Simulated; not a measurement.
**NaHgF3 (built on the sites of a database entry of KHgF3): following an unstable mode**

Wanted: the energy along a soft mode of NaHgF3 (built on the sites of a database entry of KHgF3) and the structure at the end.

Main program and level: unnamed code; DFT PBEsol, scalar-relativistic, plane waves, norm-conserving pseudopotentials.

The structure was built from a prototype and need not be the compound's stable phase.

### Step 1. The structure

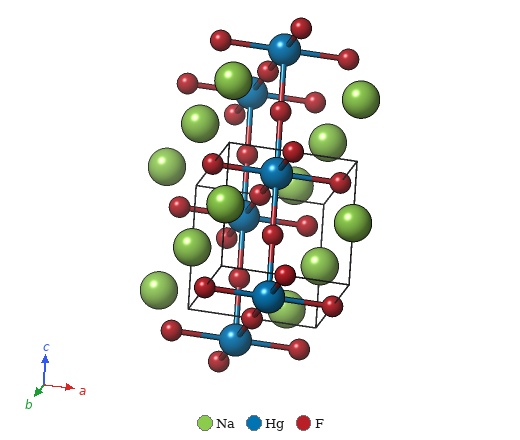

Start, viewed from a free direction; sodium green, mercury blue, fluorine red. 1×2×2 cells are drawn. Some periodic images of atoms are drawn too.

### Step 2. Zone-centre response

The cell comes from relaxations at this level that are not shown. The zone centre is the only wavevector solved here; it holds the modes that light can see, as far as symmetry allows. No field response is asked.

Contents of input.yaml:

```yaml
crystal:
  lattice:
    - [3.1727838361, -3.1731176919, 0.0]
    - [3.1727838361, 3.1731176919, 0.0]
    - [0.0, 0.0, 4.4879394888]
  atoms:
    - { symbol: Na, position: [0.0, 0.0, 0.5] }
    - { symbol: Hg, position: [0.5, 0.5, 0.0] }
    - { symbol: F, position: [0.5, 0.5, 0.5] }
    - { symbol: F, position: [0.5, 0.0, 0.0] }
    - { symbol: F, position: [0.0, 0.5, 0.0] }
kpoints:
  mp_grid: { grid: [8, 8, 8] }
hamiltonian:
  xc: pbesol
  pseudopotentials: { kind: nc }
scf:
  occupations: { method: gaussian, width: 0.01 }
output:
  eigenvalues: true
phonons:
  method: dfpt
```

Started as:

```console
dft run input.yaml --threads 4 --pin off --max-ram 14336MiB --backend cpu --events-out ev --progress --plain --runs-dir out
```

Numbers of over 12 decimals in the logs are rounded to 6 here.

What it wrote:

```text
zone centre: on kpoints.mp_grid the ground state, and the responses unless they are solved on pairs of k-points, stand on 170 of the mesh's 512 k-points, reduced under 4 symmetry operations, with k and −k counted as one. Each operation leaves every solved displacement unchanged or reverses it
Engine: dft, x86_64-unknown-linux-gnu
Pseudopotentials: kind: nc
Pseudopotential: Na, nc, valence charge 9, recommended cutoff 1197.300995 eV (normal), Na.nc.paw (PseudoDojo's, or run here from an input of PseudoDojo's: the run reads no file of this project's for it)
Pseudopotential: Hg, nc, valence charge 20, recommended cutoff 897.975746 eV (normal), Hg.nc.paw (PseudoDojo's, or run here from an input of PseudoDojo's: the run reads no file of this project's for it)
Pseudopotential: F, nc, valence charge 7, recommended cutoff 1142.878222 eV (normal), F.nc.paw (PseudoDojo's, or run here from an input of PseudoDojo's: the run reads no file of this project's for it)
Functional definition: PBEsol
  exchange = pbesol_x
  correlation = pbesol_c
Crystal: 5 atoms, lattice volume = 90.366 Å³
Basis set: ecut = 1197.300995 eV, 8409 PW (Γ), exchange–correlation on 108×108×108 points (8 copies of the dense FFT grid, shifted against one another)
Bands: 30, of which v1, the nominal top of the filled ones, is band 25 counted from 1 (24 counted from 0)
Symmetry: 8 space group operations
k-points: 170 of 512 (irreducible under 4 space group operations)
Non-local potential: Na, projectors of the file, l = 0: 2, l = 1: 2
Non-local potential: Hg, projectors of the file, l = 0: 2, l = 1: 2, l = 2: 2, l = 3: 1
Non-local potential: F, projectors of the file, l = 0: 2, l = 1: 2, l = 2: 1
Initial density: superposition of atomic densities (chi_scale 0.1, normalization cell, long waves kept (reshape's long-wave potential 0.02 eV rms))
Initial wavefunctions: pseudopotential atomic-orbital guess
Functional: x = pbesol(κ = 0.804, μ = 0.123457), c = pbesol(β = 0.046)
SCF iter   1: F=—  HF=-7788.545815 eV  |F-HF|=—  |Δ(HF+E_count)|=         —  Δρ=1.86e-1  dr2=2.54e1  ethr=3.10e-3  ⟨swp⟩=7.5  Hψ=27163  notcnv=0
preconditioner: auto → LDOS  [insulator: Δε(μ)=0.032 eV  Ē_g=13.143 eV  σ=0.010 eV  W_gap=0.57  n_scr=26 (ndim 8)  ℏωp=22.8 eV  f_vac=0.237  D(μ)=4.38/eV (n_scr^D=32)  ε∞_Penn≈4.0  β→1.0]
SCF iter   2: F=—  HF=-7784.058042 eV  |F-HF|=—  |Δ(HF+E_count)|=    4.49e0  Δρ=1.36e-1  dr2=8.82e0  ethr=3.10e-3  ⟨swp⟩=4.1  Hψ=12725  notcnv=0  defer=162
preconditioner: auto → Resta (q_TF=auto, 2.472 Å⁻¹)  ε∞=3.2  [insulator: Δε(μ)=0.142 eV  Ē_g=16.510 eV  σ=0.010 eV  W_gap=1.00  n_scr=26 (ndim 8)  ℏωp=24.7 eV  f_vac=0.224  D(μ)=0.00/eV (n_scr^D=0)  ε∞_Penn≈3.2  β→0.5]
SCF iter   3: F=—  HF=-7780.661874 eV  |F-HF|=—  |Δ(HF+E_count)|=    3.40e0  Δρ=4.18e-2  dr2=8.14e-1  ethr=3.10e-3  ⟨swp⟩=3.9  Hψ=14265  notcnv=0  defer=170
SCF iter   4: F=—  HF=-7780.381541 eV  |F-HF|=—  |Δ(HF+E_count)|=   2.80e-1  Δρ=7.95e-3  dr2=6.16e-2  ethr=1.63e-3  ⟨swp⟩=2.4  Hψ=9339  notcnv=0  defer=170
SCF iter   5: F=—  HF=-7780.373374 eV  |F-HF|=—  |Δ(HF+E_count)|=   8.17e-3  Δρ=3.43e-3  dr2=1.14e-2  ethr=1.23e-4  ⟨swp⟩=2.4  Hψ=10007  notcnv=0  defer=173
SCF iter   6: F=—  HF=-7780.375504 eV  |F-HF|=—  |Δ(HF+E_count)|=   2.13e-3  Δρ=2.86e-3  dr2=5.10e-3  ethr=2.28e-5  ⟨swp⟩=3.1  Hψ=9060  notcnv=0  defer=170
SCF iter   7: F=—  HF=-7780.375259 eV  |F-HF|=—  |Δ(HF+E_count)|=   2.46e-4  Δρ=6.58e-4  dr2=2.60e-4  ethr=1.02e-5  ⟨swp⟩=2.8  Hψ=8693  notcnv=0  defer=170
SCF iter   8: F=—  HF=-7780.375610 eV  |F-HF|=—  |Δ(HF+E_count)|=   3.51e-4  Δρ=1.27e-4  dr2=1.46e-5  ethr=5.20e-7  ⟨swp⟩=2.2  Hψ=9823  notcnv=0  defer=170
SCF iter   9: F=—  HF=-7780.375651 eV  |F-HF|=—  |Δ(HF+E_count)|=   4.08e-5  Δρ=1.93e-5  dr2=2.32e-7  ethr=2.92e-8  ⟨swp⟩=2.0  Hψ=9071  notcnv=0  defer=170
SCF iter  10: F=—  HF=-7780.376036 eV  |F-HF|=—  |Δ(HF+E_count)|=   3.85e-4  Δρ=4.30e-6  dr2=9.79e-9  ethr=4.63e-10  ⟨swp⟩=2.0  Hψ=8862  notcnv=0  defer=170
SCF iter  11: F=—  HF=-7780.376036 eV  |F-HF|=—  |Δ(HF+E_count)|=   2.46e-8  Δρ=1.57e-6  dr2=1.20e-9  ethr=1.96e-11  ⟨swp⟩=2.0  Hψ=9147  notcnv=0  defer=170
SCF iter  12: F=—  HF=-7780.376036 eV  |F-HF|=—  |Δ(HF+E_count)|=  1.36e-10  Δρ=2.46e-7  dr2=2.86e-11  ethr=2.40e-12  ⟨swp⟩=2.0  Hψ=9161  notcnv=0  defer=170
SCF iter  13: F=-7780.376036 eV  HF=-7780.376036 eV  |F-HF|=2.73e-12  |Δ(HF+E_count)|=  7.28e-11  Δρ=5.59e-8  dr2=1.41e-12  ethr=1.00e-12  ⟨swp⟩=15.7  Hψ=35055  notcnv=0
the search or the solves at the SCF's close seem to have found levels that the self-consistency loop had missed (the run counts 1). By its estimate they hold under 1e-12 electrons; where the run keeps them, the occupations were computed again with them
SCF 1 converged in 13 iterations: F = -7780.376036 eV  dr2 = 1.41e-12
DFPT response loops at Γ: preconditioner auto → none (the input reference at scf.mixing.eps_inf says where Resta's filter doesn't serve); β = 0.50; Broyden in place of MSR1
SCF converged after 13 iterations
Free energy (F): -7780.376036 eV
Harris-Foulkes:  -7780.376036 eV  (|F-HF|=2.73e-12)
Internal energy: -7780.376036 eV  (E = F + TS)
E sigma→0 (E₀):  -7780.376036 eV
Fermi energy:    3.867319 eV
--- Per-component energies (eV) ---
  E_band       = -879.808931
  E_kinetic    = 3372.774748
  E_local      = -7987.217272  (includes V_loc(G=0)·N_el)
  E_nonlocal   = -453.879913
  E_hartree    = 2740.229434
  E_xc         = -1372.929502
  E_vxc        = -1291.945394  (∫ρ·V_xc dr)
  E_ewald      = -4079.353531
  E_smearing   = -0.000000  (= −TS)
  E_closure    = -0.000000  (closes the sum)
  Σ components = -7780.376036   (vs F -7780.376036, Δ=0.00e0)
--- Band table (eV; the first three rows and the last of 170) ---
  k-point 0: bands = [... 21 lower, 0.9309, 0.9750, 0.9756, 0.9758, 3.9828, 8.7644, 13.3239, 13.3257, ... 1 higher]
  k-point 1: bands = [... 21 lower, 0.9619, 1.0153, 1.0442, 1.0443, 4.3025, 8.8352, 12.3892, 13.3709, ... 1 higher]
  k-point 2: bands = [... 21 lower, 0.9524, 1.2287, 1.2288, 1.2909, 5.1427, 8.9206, 11.6601, 13.5171, ... 1 higher]
  k-point 169: bands = [... 21 lower, 1.4604, 1.4605, 3.7499, 3.7510, 9.5198, 9.9640, 11.2310, 11.2313, ... 1 higher]
--- Phonons (Γ-DFPT): 12 representative perturbations + reference, on 170 of 512 k-points (Σ response iterations 45) ---
  k mesh reduced under 4 symmetry operations, with k and −k counted as one. Each operation leaves every solved displacement unchanged or reverses it
  ASR residual: 2.115e-2 → 0.000e0 eV/Å²; symmetrization residual: 2.195e-5 eV/Å²
  ASR residual per site (eV/Å²): 2.11e-2 1.69e-4 1.44e-4 1.15e-4 1.15e-4
  Γ frequencies (cm⁻¹): -130.99 -130.98 -130.97 -97.73 -97.71 -97.66 0.00 0.00 0.00 92.12 92.13 92.14 408.05 408.40 408.42
  non-analytic LO–TO correction: not included (Born effective charges unavailable; polar crystals: no LO–TO splitting at Γ)
```

Wall time 7.8 min (4 threads of Intel Xeon Platinum 8488C (Sapphire Rapids), shared host); peak memory 4.9 GiB; 30 min of CPU time.

Numbers from this step:

* gap on the k-mesh: 0.2317 eV
* volume per atom: 18.07 Å³
* sum-rule residual before enforcement: 0.02115 eV/Å²
* point group: mmm
* highest optical mode at the zone centre (no LO-TO term): 408.4 cm⁻¹
* lowest optical zone-centre mode: -131.0 cm⁻¹

Without the LO-TO term. Patterns of degenerate modes are one choice out of their space. The modes at Γ (shares of kinetic energy by element, %) (negative means imaginary):

| mode | frequency (cm⁻¹) | symmetry | Na % | Hg % | F % |
| --- | --- | --- | --- | --- | --- |
| 1 | -131.0 | T1u | 58 | 0 | 42 |
| 2 | -131.0 | T1u | 58 | 0 | 42 |
| 3 | -131.0 | T1u | 58 | 0 | 42 |
| 4 | -97.7 | T2u | 0 | 0 | 100 |
| 5 | -97.7 | T2u | 0 | 0 | 100 |
| 6 | -97.7 | T2u | 0 | 0 | 100 |
| 7 | 0.0 | acoustic | 8 | 71 | 20 |
| 8 | 0.0 | acoustic | 8 | 71 | 20 |
| 9 | 0.0 | acoustic | 8 | 71 | 20 |
| 10 | 92.1 | T1u | 34 | 22 | 44 |
| 11 | 92.1 | T1u | 34 | 22 | 44 |
| 12 | 92.1 | T1u | 34 | 22 | 44 |
| 13 | 408.1 | T1u | 0 | 6 | 94 |
| 14 | 408.4 | T1u | 0 | 6 | 94 |
| 15 | 408.4 | T1u | 0 | 6 | 94 |

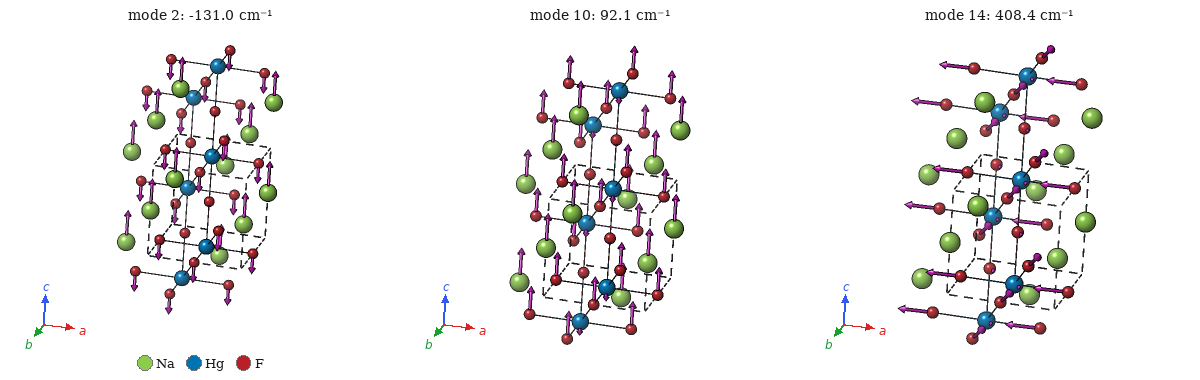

Displacement patterns of modes 2, 10 and 14 at Γ; arrows are exaggerated. 1×2×2 cells are drawn. Some periodic images of atoms are drawn too.

Before it was imposed, the acoustic sum rule was missed by 0.021 eV/Å². Small misses are needed for a sound result but don't prove that mesh and cutoff are converged. The lowest optical mode is imaginary, 131.0i cm⁻¹, so the energy falls along it.

### Step 3. The mode frozen in, largest atomic shift 0 Å

The mode followed lies at Γ with frequency 131.0i cm⁻¹ and is 3-fold degenerate, the softest among the wavevectors solved. At small amplitude the distorted cell has space group no. 99 by a symmetry search on the positions. The undistorted cell that holds it gives the zero of energy on the same k mesh.

input.yaml, as its differences from that of step 2:

```diff
@@ -19,4 +19,4 @@
 output:
+  forces: true
+  stress: true
   eigenvalues: true
-phonons:
-  method: dfpt
```

What it wrote:

```text
[...]
Crystal: 5 atoms, lattice volume = 90.366 Å³
Basis set: ecut = 1197.300995 eV, 8409 PW (Γ), exchange–correlation on 108×108×108 points (8 copies of the dense FFT grid, shifted against one another)
Bands: 30, of which v1, the nominal top of the filled ones, is band 25 counted from 1 (24 counted from 0)
Symmetry: 8 space group operations
[...]
k-points: 105 of 512
[...]
P = ⅓ Tr σ = 0.0014 GPa (0.014 kbar)
--- Band table (eV; the first three rows and the last of 105) ---
  k-point 0: bands = [... 21 lower, 0.9309, 0.9750, 0.9756, 0.9758, 3.9828, 8.7644, 13.3240, 13.3258]
  k-point 1: bands = [... 21 lower, 0.9620, 1.0153, 1.0443, 1.0443, 4.3025, 8.8351, 12.3891, 13.3710]
  k-point 2: bands = [... 21 lower, 0.9524, 1.2288, 1.2289, 1.2909, 5.1427, 8.9206, 11.6601, 13.5172]
  k-point 104: bands = [... 21 lower, 1.4604, 1.4604, 3.7499, 3.7510, 9.5198, 9.9641, 11.2310, 11.2314]
[key lines of the parts left out:]
SCF converged after 10 iterations
Free energy (F): -7780.376036 eV
Fermi energy:    3.867311 eV
```

The job ended after 21 s (4 threads; peak memory 1.2 GiB; 81 s of CPU time).

Numbers from this step:

* pressure: 0.001423 GPa
* gap on the k-mesh: 0.2318 eV
* energy from the undistorted cell: 0 meV/atom

The run ends at a pressure of 0.00 GPa.

### Step 4. The mode frozen in, largest atomic shift 0.6 Å

The atoms are moved along the unstable eigenvector, the largest shift by 0.6 Å, with the cell fixed.

input.yaml, the sections that differ from step 3:

```yaml
crystal:
  lattice:
    - [3.1727838361, -3.1731176919, 0.0]
    - [3.1727838361, 3.1731176919, 0.0]
    - [0.0, 0.0, 4.4879394888]
  atoms:
    - { symbol: Na, position: [3.6204e-06, -0.1337127798, 0.5] }
    - { symbol: Hg, position: [0.4999970268, 0.4976490159, 0.0] }
    - { symbol: F, position: [0.5000327371, 0.588729587, 0.5] }
    - { symbol: F, position: [0.4999882511, 0.0091991596, 0.0] }
    - { symbol: F, position: [6.0232e-06, 0.5886982303, 0.0] }
# kpoints, hamiltonian, scf, output: as in step 3
```

What it wrote:

```text
[...]
Crystal: 5 atoms, lattice volume = 90.366 Å³
Basis set: ecut = 1197.300995 eV, 8409 PW (Γ), exchange–correlation on 108×108×108 points (8 copies of the dense FFT grid, shifted against one another)
Bands: 30, of which v1, the nominal top of the filled ones, is band 25 counted from 1 (24 counted from 0)
Symmetry: 2 space group operations
[...]
--- Band table (eV; the first three rows and the last of 170) ---
  k-point 0: bands = [... 21 lower, 1.0457, 1.1446, 1.1449, 1.1635, 3.8568, 9.0239, 13.2933, 13.2955]
  k-point 1: bands = [... 21 lower, 0.8866, 1.0724, 1.1454, 1.4061, 4.1613, 9.0712, 12.5154, 13.3402]
  k-point 2: bands = [... 21 lower, 0.8854, 1.0956, 1.1475, 1.5168, 4.9108, 9.0654, 11.8740, 13.4795]
  k-point 169: bands = [... 21 lower, 1.4457, 1.4459, 3.0542, 3.2820, 8.6127, 10.1295, 10.9197, 10.9203]
[key lines of the parts left out:]
SCF converged after 11 iterations
Free energy (F): -7780.691168 eV
Fermi energy:    3.569389 eV
P = ⅓ Tr σ = -0.6849 GPa (-6.849 kbar)
```

It took 45 s on 4 threads; peak memory 1.5 GiB.

This step gave:

```yaml
pressure: -0.6849 GPa
gap_on_the_k_mesh: 0.5748 eV
energy_from_the_undistorted_cell: -63.03 meV/atom
```

The energy, extrapolated to zero smearing, is -63.03 meV/atom against the undistorted cell.

The run ends at a pressure of -0.68 GPa, with forces up to 0.40 eV/Å.

### Step 5. Energy along the mode, all amplitudes (two of the runs are shown above)

An imaginary frequency means negative curvature, so the energy should fall and then rise again as anharmonic terms take over.

Numbers from this step:

```
depth at the lowest point sampled  : 63.03 meV/atom
largest atomic shift at that point : 0.6 Å
```

Energy from the parent against largest atomic shift:

| largest atomic shift (Å) | energy from the parent (meV/atom) |
| --- | --- |
| 0.000 | 0 |
| 0.040 | -0.402 |
| 0.080 | -1.6 |
| 0.140 | -4.84 |
| 0.220 | -11.7 |
| 0.320 | -23.4 |
| 0.450 | -42.0 |
| 0.600 | -63.0 |

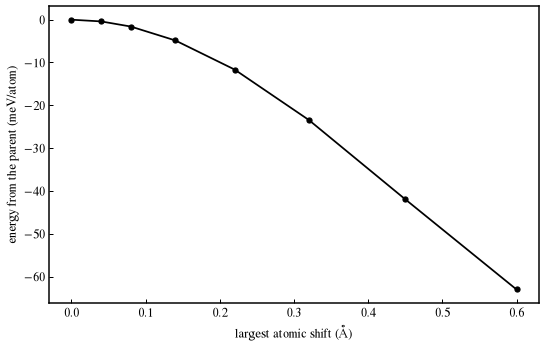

Energy from the parent, plotted against largest atomic shift.

Displacement at unit largest shift by atom:

| atom | x (Å) | y (Å) | z (Å) | size |
| --- | --- | --- | --- | --- |
| Na1 | -0.707 | -0.707 | 0.000 | 1.000 |
| Hg2 | -0.012 | -0.012 | 0.000 | 0.017 |
| F3 | 0.469 | 0.469 | 0.000 | 0.663 |
| F4 | 0.049 | 0.049 | 0.000 | 0.069 |
| F5 | 0.469 | 0.469 | 0.000 | 0.663 |

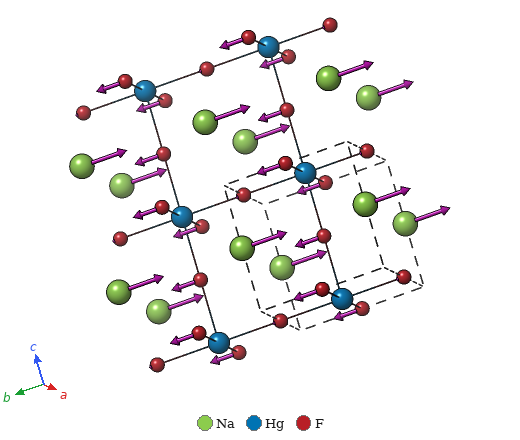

Displacement at unit largest shift as arrows, the longest 1.000 Å. 1×2×2 cells are drawn. Some periodic images of atoms are drawn too.

The lowest of the steps tried is the last one, at 0.6 Å, 63.0 meV/atom below the parent; the bottom of the well need not coincide with a step.

[end of part 1 of 3]

[Logs are printed without paths, hosts, clocks, repeated set-up lines and the standing remarks that a program may print on its own settings, such as how far it seeks lower states.]

[Hosts, paths, dates, database ids (printed as entryN), source tags and the programs' standing remarks are cut or masked in the printed files.]
